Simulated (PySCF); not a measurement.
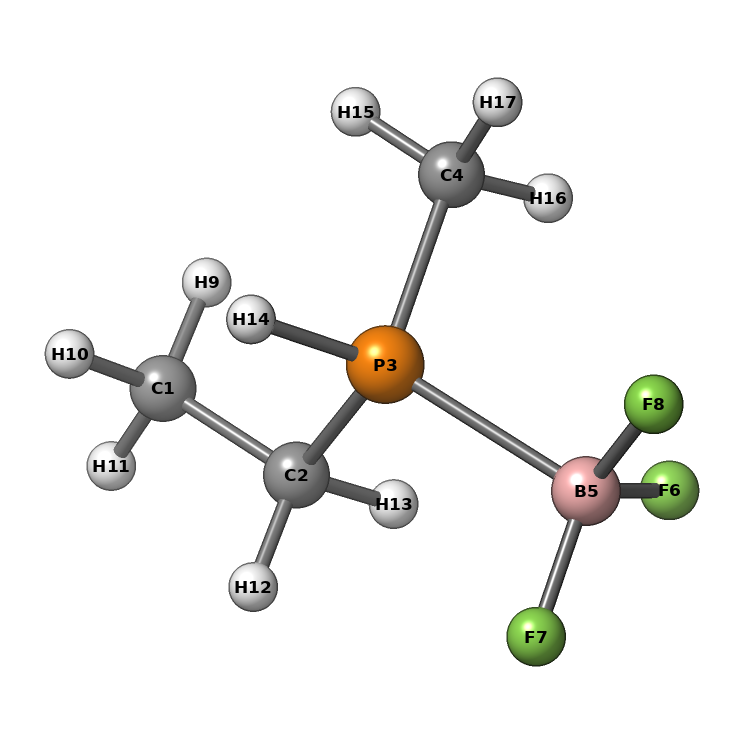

Atoms carry their numbers in the input. The computed structure is the end point of a GFN2-xTB optimisation. No frequency run is at hand to confirm it as a minimum.

Give the bond lengths.

| bond | length (Å) | order |
| --- | --- | --- |
| C1–C2 | 1.524 | single |
| C1–H9 | 1.087 | single |
| C1–H10 | 1.088 | single |
| C1–H11 | 1.088 | single |
| C2–P3 | 1.836 | single |
| C2–H12 | 1.094 | single |
| C2–H13 | 1.094 | single |
| P3–C4 | 1.825 | single |
| P3–B5 | 2.111 | single |
| P3–H14 | 1.394 | single |
| C4–H15 | 1.087 | single |
| C4–H16 | 1.090 | single |
| C4–H17 | 1.089 | single |
| B5–F6 | 1.364 | single |
| B5–F7 | 1.348 | single |
| B5–F8 | 1.348 | single |

Time and hardware: the TDDFT wB97X-D/def2-SVPD run behind this (17 atoms in its input) took 2.6 min of wall time on one thread (processor not recorded).
